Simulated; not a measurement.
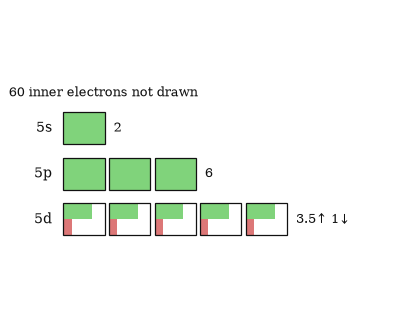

The outer shells as the input fills them: a box for each of the 2l + 1 orbitals, shaded by the share of the shell that is filled, up spin in the upper half and down spin in the lower, with the electron count at the right.

# Ir (charge +4.5): atomic calculation

- system: Ir with charge +4.5 in the configuration [Xe] 4f14 5d4.5 (5d: 3.5 up, 1 down).
- method: scalar-relativistic Kohn-Sham, PBEsol, spin-polarised, spherical densities, point nucleus (the in-house radial solver)

Key numbers:

- outcome: converged
- total energy: −17817.8259 hartree
- kinetic energy: 19813.5123 hartree
- electron–nucleus energy: −44076.6578 hartree
- Hartree energy: 6784.6038 hartree
- exchange–correlation energy: −339.284104 hartree
- radius at density 0.001 e/bohr³: 3.06 bohr
- SCF iterations: 15
- hardware: 1 CPU thread, shared host

The input:
```
Z 77
configuration [Xe] 4f14 5d3.5 5d1
relativity scalar-relativistic
functional pbe_sol,pbe_sol
spin polarised
nucleus point
c 137.035999084
```

Energies in input and log are in hartree, lengths in bohr.

Log:
```
1s      1   1.0000       -2799.10071801
2s      1   1.0000        -491.36657346
2p      1   3.0000        -427.14626639
3s      1   1.0000        -116.48756194
3p      1   3.0000         -97.71395050
3d      1   5.0000         -77.05702445
4s      1   1.0000         -26.44817081
4p      1   3.0000         -20.29086552
4d      1   5.0000         -12.73459262
4f      1   7.0000          -4.33289378
5s      1   1.0000          -5.63886457
5p      1   3.0000          -4.02442527
5d      1   3.5000          -2.15281093
1s      2   1.0000       -2799.10080304
2s      2   1.0000        -491.35942726
2p      2   3.0000        -427.14042764
3s      2   1.0000        -116.48468378
3p      2   3.0000         -97.71078782
3d      2   5.0000         -77.05182643
4s      2   1.0000         -26.44124230
4p      2   3.0000         -20.28424024
4d      2   5.0000         -12.72674892
4f      2   7.0000          -4.32043581
5s      2   1.0000          -5.58515055
5p      2   3.0000          -3.95723348
5d      2   1.0000          -2.07353854
Etot -17817.825919738814
Ekin 19813.512254609053
Encl -44076.65783553102
Eh 6784.603765465012
Exc -339.2841042818586
err 1.4121045208149495e-08
it 15
```

Orbitals:

```tsv
orbital	occupation	energy (eV)	⟨r⟩ (bohr)	outer maximum (bohr)
1s down	1	−76167.4	0.01744	0.0108
1s up	1	−76167.4	0.01744	0.0108
2s up	1	−13370.8	0.07362	0.0623
2s down	1	−13370.6	0.07362	0.0623
2p up	3	−11623.2	0.06625	0.0514
2p down	3	−11623.1	0.06625	0.0514
3s up	1	−3169.8	0.1905	0.176
3s down	1	−3169.7	0.1905	0.176
3p up	3	−2658.9	0.1914	0.175
3p down	3	−2658.8	0.1913	0.175
3d up	5	−2096.8	0.1733	0.142
3d down	5	−2096.7	0.1733	0.142
4s up	1	−719.691	0.4234	0.397
4s down	1	−719.503	0.4234	0.397
4p up	3	−552.143	0.4506	0.418
4p down	3	−551.962	0.4506	0.418
4d up	5	−346.526	0.4785	0.426
4d down	5	−346.312	0.4783	0.426
5s up	1	−153.441	0.9714	0.889
5s down	1	−151.980	0.9677	0.887
4f up	7	−117.904	0.5344	0.395
4f down	7	−117.565	0.5327	0.395
5p up	3	−109.510	1.112	0.999
5p down	3	−107.682	1.107	0.995
5d up	3.5	−58.581	1.450	1.24
5d down	1	−56.424	1.453	1.24
```

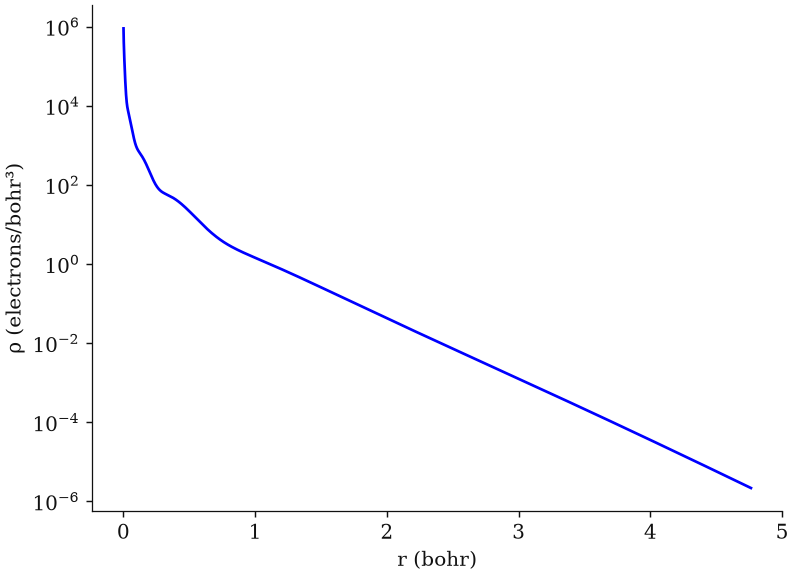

The electron density ρ(r) on a logarithmic scale. The density falls from 900000 electrons/bohr³ at the inner end (r = 0.00065 bohr) to 0.001 at r = 3.06 bohr, a common measure of the size of an atom or ion. The highest occupied orbital, 5d down (⟨r⟩ = 1.45 bohr, −56.4 eV), is also the most diffuse and sets the fall-off far out: over the last part drawn ln ρ falls by 3.7 per bohr, against 2√(−2ε) = 4.1 for the pure exponential. The steps in the slope mark the shells; the radial density has its minima at 0.023, 0.097 and 0.28 bohr.

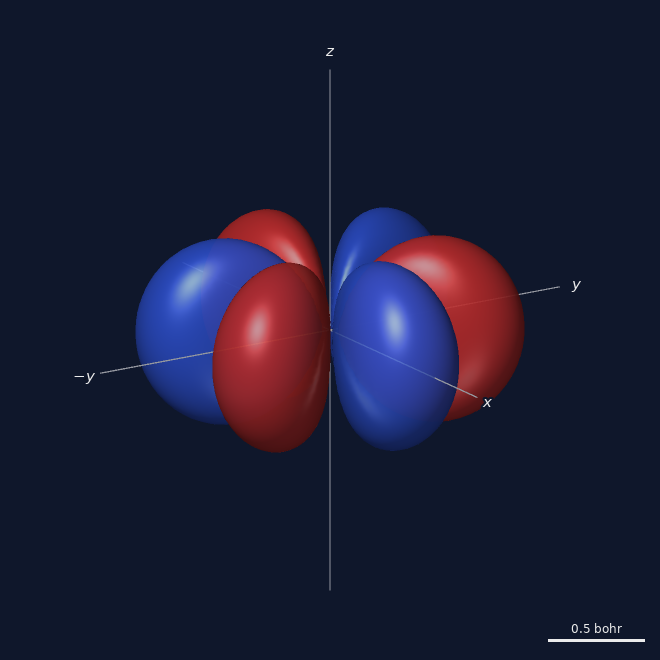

The 4f(x(x²−3y²)) orbital of up spin. The surface of constant |ψ| that holds about 90 % of the electron is drawn, blue where ψ is positive and red where it is negative. The radial function comes from the spherical calculation and is multiplied by a real spherical harmonic; the overall sign is chosen so that the largest lobe of P(r) is positive; at the scalar-relativistic level it is the large component. It has three nodal planes that hold the z axis and no radial node. The maximum of P² lies at 0.395 bohr, ⟨r⟩ = 0.534 bohr, 90 % of the charge lies within 0.867 bohr, and the eigenvalue is −117.9 eV, with 7 electrons in the shell for this spin.

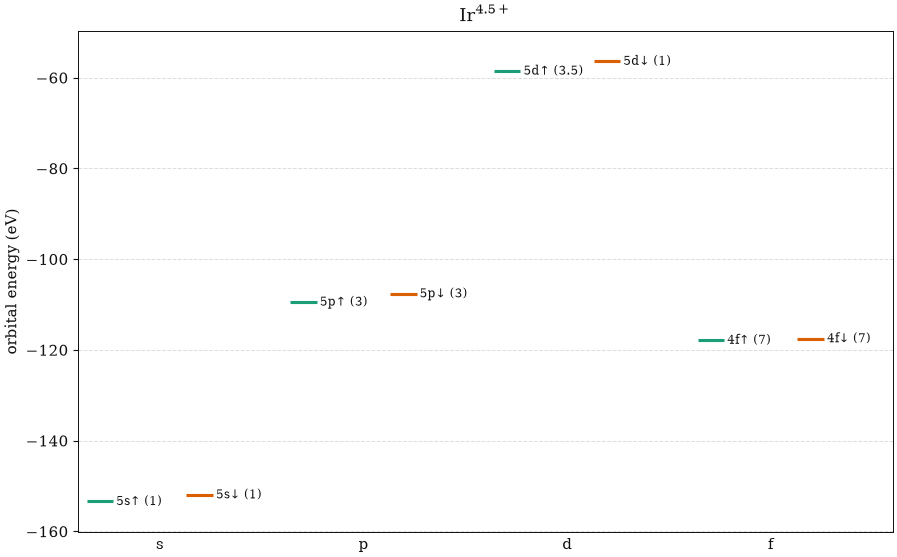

The outer levels are drawn (occupations in brackets, up spins at the left of each column and down spins at the right). The highest occupied level is 5d down at −56.4 eV. The highest 6 occupied levels, from the top down, are 5d down (−56.4 eV), 5d up (−58.6 eV), 5p down (−107.7 eV), 5p up (−109.5 eV), 4f down (−117.6 eV), 4f up (−117.9 eV). The largest exchange splitting (down less up) among the shells drawn in both spins is that of 5d, 2.16 eV.

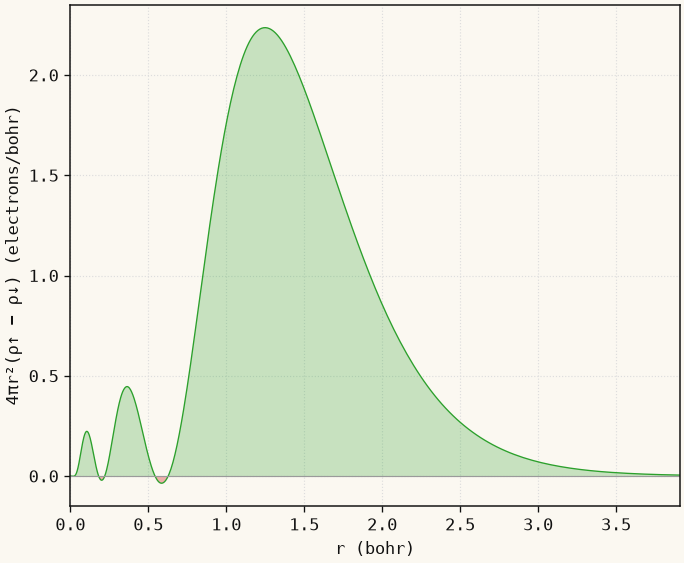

The radial spin density. The curve integrates to 2.5 unpaired electrons, held by 5d (+2.5). Its largest value, 2.24 electrons/bohr, lies near r = 1.3 bohr. Regions of the opposite sign hold 0.0026 electrons in all, from the polarisation of filled shells.

The run behind this needed 0.32 s (wall time) on one thread (processor not recorded).
